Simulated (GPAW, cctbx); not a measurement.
## BaTe: deformation density and structure factors from DFT

Question: by how much does bonding change the X-ray structure factors of BaTe, how firmly does DFT give the change, and what does a routine refinement make of it?

The structure was built from the caesium chloride structure type, with a starting volume within about 10 % of a database entry's, and then relaxed; it need not be the stable form. All numbers below are calculated.

### 1. Find the equilibrium geometry

The density hangs on the geometry, so cell and atoms are relaxed first, with the symmetry held. The cutoff is set higher than for the density because stress converges slowly with plane waves.

Settings: GPAW 26.7.0, PBE, 570 eV, 4×4×4 k-points, Fermi–Dirac width 0.1 eV, BFGS to 0.03 eV/Å.

```text
cell
1.0
     4.408024812    0.000000000    0.000000000
     0.000000000    4.408024812    0.000000000
     0.000000000    0.000000000    4.408024812
Ba Te
1 1
Direct
0.000000000 0.000000000 0.000000000
0.500000000 0.500000000 0.500000000
```

```console
$ OMP_NUM_THREADS=1 mpirun -n 4 gpaw python run.py > gpaw.log
```

```text
BFGS:    0       -8.225929        0.684090
BFGS:    1       -8.244609        0.593987
BFGS:    2       -8.296206        0.082127
BFGS:    3       -8.297136        0.009280
cell  4.2641 4.2641 4.2641  90.00 90.00 90.00
volume 77.534 A^3, largest force 0.000 eV/A, largest stress 0.04 GPa
```

After 3 steps the volume has changed by -9.5 % and the energy by -0.071 eV; the largest stress left is 0.04 GPa. It took 9.2 s on 4 cores of Arm Neoverse V2 (shared host), peak memory 0.68 GiB.

Relaxed structure: Pm-3m (no. 221), a = 4.2641 Å, b = 4.2641 Å, c = 4.2641 Å, α = 90.00°, β = 90.00°, γ = 90.00°.

```
atom  mult.    x    y    z
 Ba1      1    0    0    0
 Te1      1  1/2  1/2  1/2
```

### 2. Density and charge transfer

X-rays see the whole electron density, so the PAW density is rebuilt with its core regions. Subtracting spherical free atoms from the same code cancels the cores and leaves the deformation density Δρ, the part due to bonding.

Settings: PBE, 450 eV, 6×6×6 k-points, Fermi–Dirac width 0.1 eV; primitive cell of 2 atoms.

```console
$ OMP_NUM_THREADS=1 mpirun -n 4 gpaw python run.py > gpaw.log
```

```text
|iter:   1|       0s |   -8.533430 | -0.28 |       |
|iter:   2|       0s |   -8.509291 | -1.94 | -1.15 |
|iter:   3|       1s |   -8.326652 | -1.53 | -1.19 |
...
|iter:   7|       1s |   -8.325376c| -6.13 | -3.52 |
|iter:   8|       1s |   -8.325378c| -7.05 | -3.91 |
|iter:   9|       2s |   -8.325378c| -7.63c| -4.80c|
```

```text
grid (42, 42, 42)  electrons 108.000  moved by bonding 0.416 e
deformation density beyond 0.5 A of the nuclei: max 0.028, min -0.034 e/A^3
atom        x       y       z   Voronoi charge  moment
Ba1    0.0000  0.0000  0.0000      0.272       0.00
Te2    0.5000  0.5000  0.5000     -0.272       0.00
mean inner potential of superposed free atoms 17.314 V
total magnetic moment 0.000 muB
```

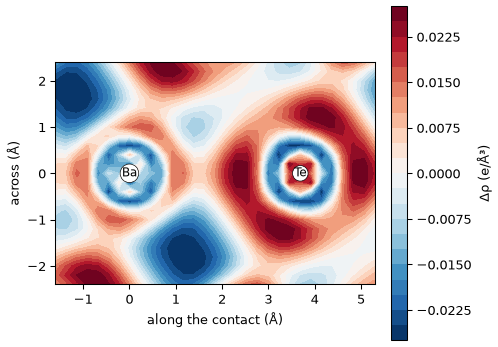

Deformation density in a plane through the shortest contact of the Ba atom at the origin; red gains electrons, blue loses them.

Te gains most (-0.27 e) and Ba loses most (+0.27 e), as electronegativity suggests. Such charges fall far short of formal ones, since overlapping free atoms already put density on their neighbours. Along the shortest contact from the Ba atom at the map's origin, Ba–Te at 3.69 Å, Δρ is +0.01 e/Å³ at the midpoint and highest, +0.03, 2.41 Å from Ba (points within 0.5 Å of a nucleus left out): little piles up between the atoms. Point values carry grid noise of about 0.01 e/Å³. The run needed 9 iterations, 4.4 s.

### 3. From the density to structure factors

The Fourier components of Δρ, added to those of the free atoms, give the static X-ray structure factors; the Mott–Bethe relation turns them into the Fourier components V of the potential that fast electrons feel.

```text
static structure factors of the conventional cell: F in electrons, V (Mott-Bethe) in volts
   h  k  l      d  |F| table  |F| free   |F| DFT   change   |V| free  |V| DFT  change %
   0  1  0  4.2641     2.931     2.962     2.790   -0.172     1.115    1.300     16.6
   0  1  1  3.0152    90.613    90.648    90.723    0.075     9.326    9.286     -0.4
   1  1  1  2.4619     2.955     2.941     3.084    0.144     0.380    0.328    -13.6
   0  2  0  2.1321    81.969    82.020    81.810   -0.210     6.982    7.038      0.8
   0  2  1  1.9070     2.679     2.698     2.740    0.042     0.280    0.271     -3.2
   1  2  1  1.7408    76.015    76.053    75.995   -0.058     5.723    5.734      0.2
   0  2  2  1.5076    71.490    71.499    71.483   -0.016     4.904    4.907      0.0
   1  2  2  1.4214     2.398     2.414     2.378   -0.036     0.189    0.194      2.3
   0  3  0  1.4214     2.398     2.414     2.389   -0.025     0.189    0.192      1.6
   0  3  1  1.3484    67.827    67.816    67.792   -0.024     4.319    4.322      0.1
   1  3  1  1.2857     2.394     2.396     2.369   -0.026     0.157    0.159      1.7
   2  2  2  1.2309    64.734    64.718    64.730    0.012     3.877    3.876     -0.0
   0  3  2  1.1826     2.424     2.413     2.392   -0.020     0.131    0.133      1.3
   1  3  2  1.1396    62.051    62.044    62.063    0.019     3.529    3.527     -0.0
```

The largest X-ray change is -0.21 e on 020, 0.3 % of |F|. For electrons V goes as (Z − F)/g², so a change of F counts against Z − F, which is small at low angle and wherever the atoms' terms cancel: |V| of 010 moves by +16.6 % (1.11 to 1.30 V) against -5.8 % in |F|. The tabulated Hartree–Fock atoms differ from the free DFT atoms by up to 0.05 e, so the choice of reference atom matters too.

### 4. The functional ladder

The same geometry is run with other functionals, to see whether the bonding signal is larger than the spread between approximations. Free atoms are LDA for LDA and PBE otherwise; meta-GGAs and hybrids keep PBE cores. Any other changed setting is in the row's label.

| run | ΔF 020 (e) | ΔF 010 (e) | ΔF 111 (e) | q(Te) (e) | moved (e) | time |
| --- | --- | --- | --- | --- | --- | --- |
| PBE | -0.210 | -0.172 | +0.144 | -0.272 | 0.416 | 4.4 s |
| LDA | -0.203 | -0.168 | +0.138 | -0.263 | 0.401 | 4.1 s |
| RPBE | -0.213 | -0.180 | +0.155 | -0.290 | 0.458 | 4.4 s |
| r2SCAN | -0.238 | -0.220 | +0.145 | -0.330 | 0.485 | 7.5 s |
| PBE 300 eV | -0.210 | -0.171 | +0.144 | -0.271 | 0.412 | 3.9 s |
| PBE 650 eV | -0.210 | -0.172 | +0.144 | -0.272 | 0.415 | 6.1 s |
| PBE 2×2×2 | -0.275 | -0.234 | +0.125 | -0.336 | 0.532 | 3.6 s |
| PBE 1×1×1 (unsound) | -0.440 | -0.471 | +0.073 | -0.635 | 1.006 | 3.2 s |

At the base's settings ΔF(020) spans -0.238 to -0.203 e, a spread of 17 % of the PBE value; over the three listed reflections the spread is at most 30 %, so the sign holds and the size hangs on the functional. The run marked unsound (k-mesh far too coarse) misses ΔF(020) by 0.230 e. Times are from shared hosts.

### 5. Refining ordinary atoms against data with bonding

Routine crystallography fits spherical atoms. To see the bias, intensities are simulated from tabulated atoms plus the DFT change ΔF, so that bonding alone can misfit (2552 reflections of the full sphere, merged to the counts below, to 0.5 Å, 0.5 % proportional noise plus counting noise, assumed isotropic U as listed, Δρ smeared by the mean U) and refined with cctbx over different ranges.

```
                    range  data      R1  GooF  U Ba1 (true 0.0071)  U Te1 (true 0.0073)  largest shift (Å)  Δρ max, min (e/Å³)
                 all data    93  0.0022  1.18               0.0071               0.0073             0.0000         0.15, -0.14
 low resolution, d > 0.84    26  0.0019  1.22               0.0070               0.0072             0.0000         0.06, -0.06
     high order, d < 0.75    59  0.0023  1.04               0.0071               0.0073             0.0000         0.15, -0.12
occupancies free, d > 0.7    42  0.0021  1.32               0.0071               0.0073             0.0000         0.10, -0.07
```

With all data GooF is 1.18, so at this noise the bonding hardly shows; the top residual peak lies 1.21 Å from Te and 2.48 Å from Ba. No U is off by more than 3 s.u. at low resolution. Symmetry fixes every coordinate, so the shifts are zero by construction. With Ba1 held at 1 and the scale free, the other occupancies refine to Te1 1.001(0.001), within three s.u. of full.

### 6. Answer

Bonding moves 0.42 e in the primitive cell of BaTe and changes the structure factors of the conventional cell in the table above by at most 0.21 e (020, 0.3 %), and among reflections above 2 % of the strongest by up to 5.8 % (010). The shortest bond, Ba–Te, has Δρ = +0.01 e/Å³ at its midpoint. At the base's settings ΔF(020) spans -0.238 to -0.203 e, a spread of 17 % of the PBE value; over the three listed reflections the spread is at most 30 %, so the sign holds and the size hangs on the functional. With all data GooF is 1.18, so at this noise the bonding hardly shows. Limits: static density, frozen cores, no spin–orbit coupling.

[Outputs are excerpts: Python notices, other lines and further rows are left out; steps that failed or that the build refused (PBEsol, TPSS) are not shown.]

[Logs are printed without paths, hosts, clocks, repeated set-up lines and the standing remarks that a program may print on its own settings, such as how far it seeks lower states.]
